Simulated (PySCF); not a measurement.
# OF$_{2}$ (charge +1): geometry relaxation

OF$_{2}$, charge +1, multiplicity 2, SMILES F[O+]F, computed with PBE0/def2-TZVP, UKS (PySCF 2.14.0).

The geometry comes from this level: PBE0-D4/def2-TZVP symmetrised. Figures and captions count atoms from 1; the log counts them from 0 in places.

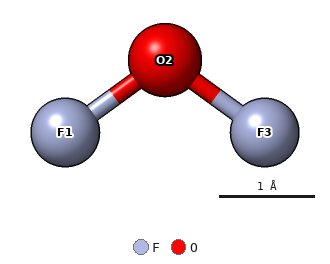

**Figure 1.** The starting structure (ball-and-stick view, seen on its broad side; atoms are numbered from 1 in the order of the input).

Summary

- outcome: converged
- total energy: −274.047663 hartree
- basis functions: 93
- ⟨S²⟩: 0.754
- zero-point energy: 0.006484 hartree
- wavenumbers, lowest and highest: 601 and 1184 cm⁻¹
- hardware: 1 thread of Arm Neoverse V1, 24 GiB of memory available, shared host
- wall time: 3 min
- peak memory: 1.5 GiB

Notes

Further notes kept with the run: dipole of an ion depends on the origin.

Input (run.py)
```python
from pyscf import gto, dft, symm
from pyscf.hessian import thermo
from pyscf.geomopt.geometric_solver import kernel as optimise

mol = gto.Mole()
mol.atom = '''
F      1.738988    -0.530939     0.900460
O      0.001289     1.007727     0.111057
F     -1.740073    -0.317712    -0.993986
'''
mol.charge = 1
mol.unit = 'bohr'
mol.basis = 'def2-tzvp'
mol.verbose = 3
mol.max_memory = 1860
mol.spin = 1
mol.build()

mf = dft.UKS(mol, xc='pbe0')
mf.conv_tol = 1e-10
mf.grids.level = 4
converged, mol_eq = optimise(mf, maxsteps=80)
print('converged:', converged)
print(mol_eq.tostring())

mf.reset(mol_eq)
mol = mol_eq
mf.kernel()
e_final = mf.e_tot
print('Final energy', e_final)
hess = mf.Hessian().kernel()
modes = thermo.harmonic_analysis(mol, hess)
thermo.dump_normal_mode(mol, modes)
symm.geom.TOLERANCE = 1e-3  # for the symmetry number
th = thermo.thermo(mf, modes['freq_au'], 298.15, 101325)
thermo.dump_thermo(mol, th)
```

Command:
```bash
OMP_NUM_THREADS=1 python run.py
```

Output
```
#|     Arguments passed to driver run_optimizer():      |#
customengine              <pyscf.geomopt.geometric_solver.PySCFEngine object>
maxiter                   80
----------------------------------------------------------
Custom engine selected.
Bonds will be generated from interatomic distances less than 1.20 times sum of covalent radii
9 internal coordinates being used (instead of 9 Cartesians)
Internal coordinate system (atoms numbered from 1):
Distance 1-2
Distance 2-3
Angle 1-2-3
Translation-X 1-3
Translation-Y 1-3
Translation-Z 1-3
Rotation-A 1-3
Rotation-B 1-3
Rotation-C 1-3
<class 'geometric.internal.Distance'> : 2
<class 'geometric.internal.Angle'> : 1
<class 'geometric.internal.TranslationX'> : 1
<class 'geometric.internal.TranslationY'> : 1
<class 'geometric.internal.TranslationZ'> : 1
<class 'geometric.internal.RotationA'> : 1
<class 'geometric.internal.RotationB'> : 1
<class 'geometric.internal.RotationC'> : 1
> ===== Optimization Info: ====
> Job type: Energy minimization
> Maximum number of optimization cycles: 80
> Initial / maximum trust radius (Angstrom): 0.100 / 0.300
> Convergence Criteria:
> Will converge when all 5 criteria are reached:
>  |Delta-E| < 1.00e-06
>  RMS-Grad  < 3.00e-04
>  Max-Grad  < 4.50e-04
>  RMS-Disp  < 1.20e-03
>  Max-Disp  < 1.80e-03
> === End Optimization Info ===

Geometry optimization cycle 1
Cartesian coordinates (Angstrom)
 Atom        New coordinates             dX        dY        dZ
   F   0.920233  -0.280961   0.476503    0.000000  0.000000  0.000000
   O   0.000682   0.533266   0.058769    0.000000  0.000000  0.000000
   F  -0.920807  -0.168126  -0.525995    0.000000  0.000000  0.000000

WARN: HOMO -0.28576226066285 >= LUMO -0.285762260662842

converged SCF energy = -274.047662862308  <S^2> = 0.75359627  2S+1 = 2.003593
--------------- UKS_Scanner gradients ---------------
         x                y                z
0 F     0.0000079137     0.0000012152     0.0000068318
1 O     0.0000002230     0.0000009388    -0.0000011415
2 F    -0.0000087511    -0.0000010545     0.0000003935
----------------------------------------------
cycle 1: E = -274.047662862  dE = -274.048  norm(grad) = 1.38151e-05
Step    0 : Gradient = 7.976e-06/1.053e-05 (rms/max) Energy = -274.0476628623
Hessian Eigenvalues: 5.00000e-02 5.00000e-02 5.00000e-02 ... 2.50000e-01 6.79427e-01 6.79428e-01

Geometry optimization cycle 2
Cartesian coordinates (Angstrom)
 Atom        New coordinates             dX        dY        dZ
   F   0.920194  -0.281032   0.476439   -0.000039 -0.000071 -0.000064
   O   0.000704   0.533267   0.058731    0.000022  0.000001 -0.000038
   F  -0.920770  -0.168090  -0.526086    0.000037  0.000036 -0.000091
converged SCF energy = -274.047662862882  <S^2> = 0.75359622  2S+1 = 2.003593
--------------- UKS_Scanner gradients ---------------
         x                y                z
0 F    -0.0000024921    -0.0000012021     0.0000007836
1 O    -0.0000001377     0.0000069101    -0.0000004210
2 F     0.0000020118    -0.0000046075     0.0000057346
----------------------------------------------
cycle 2: E = -274.047662863  dE = -5.7446e-10  norm(grad) = 1.06947e-05
Step    1 : Displace = 2.198e-05/2.473e-05 (rms/max) Trust = 1.000e-01 (=) Grad = 6.175e-06/7.626e-06 (rms/max) E (change) = -274.0476628629 (-5.745e-10) Quality = 0.519
Hessian Eigenvalues: 5.00000e-02 5.00000e-02 5.00000e-02 ... 2.50000e-01 6.79427e-01 6.79428e-01
Converged! =D

converged: True
F           0.92019412       -0.28103213        0.47643929
O           0.00070381        0.53326692        0.05873065
F          -0.92077047       -0.16809031       -0.52608610

WARN: HOMO -0.285761505903352 >= LUMO -0.285761505903366

converged SCF energy = -274.047662862886  <S^2> = 0.75359621  2S+1 = 2.003593
Final energy -274.04766286288617
Mode                                 0                   1                   2
Irrep
Freq [cm^-1]                      601.0128           1061.1316           1184.1866
Reduced mass [au]                  18.4338             17.0528             17.2510
Force const [Dyne/A]                3.9231             11.3132             14.2529
Char temp [K]                     864.7236           1526.7321           1703.7809
Normal mode                   x     y     z       x     y     z       x     y     z
       0   F                -0.12 -0.03 -0.07    0.07 -0.06  0.03   -0.07  0.08 -0.03
       1   O                 0.00  0.10  0.01   -0.17  0.01 -0.09   -0.00 -0.18 -0.02
       2   F                 0.12 -0.05  0.06    0.07  0.05  0.05    0.07  0.07  0.05
temperature 298.1500 [K]
pressure 101325.00 [Pa]
Rotational constants [GHz] 77.22317 12.07232 10.44020
Symmetry number 2
Zero-point energy (ZPE) 0.00648 [Eh]   17024.840 [J/mol]
                           tot       elec      trans        rot        vib
Entropy [J/mol/K]       248.844      5.763    158.494     82.222      2.364
Cv [J/mol/K]             31.470      0.000     12.472     12.472      6.527
Cp [J/mol/K]             39.785      0.000     20.786     12.472      6.527
Internal energy [J/mol]                      3718.434   3718.434  17566.478
Internal energy [Eh]   -274.03814  -274.04766
Enthalpy [J/mol]                             6197.391   3718.434  17566.478
Enthalpy [Eh]          -274.03720
Gibbs free energy [J/mol]                  -41057.663 -20796.066  16861.550
Gibbs free energy [Eh] -274.06545
```

Trajectory as extended XYZ (Å, eV, eV/Å), 2 frames, from step=0 to step=1
```
3
Properties=species:S:1:pos:R:3:forces:R:3 step=0 energy=-7457.21680
F     0.9202   -0.2810    0.4765   -0.0004  -0.0001  -0.0004
O     0.0007    0.5333    0.0588    0.0000   0.0000   0.0001
F    -0.9208   -0.1681   -0.5260    0.0004   0.0001   0.0000
3
Properties=species:S:1:pos:R:3:forces:R:3 step=1 energy=-7457.21680
F     0.9202   -0.2810    0.4764    0.0001   0.0001   0.0000
O     0.0007    0.5333    0.0587    0.0000  -0.0004   0.0000
F    -0.9208   -0.1681   -0.5261   -0.0001   0.0002  -0.0003
```

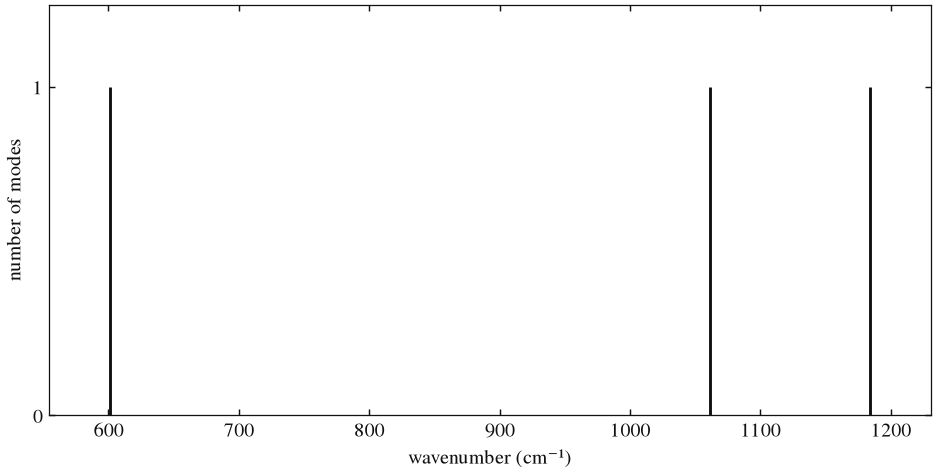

**Figure 2.** Harmonic vibrational wavenumbers from the force constants; neighbouring modes closer than 3 cm⁻¹ are counted in one stick. 3 modes from 601 to 1184 cm⁻¹, none imaginary.
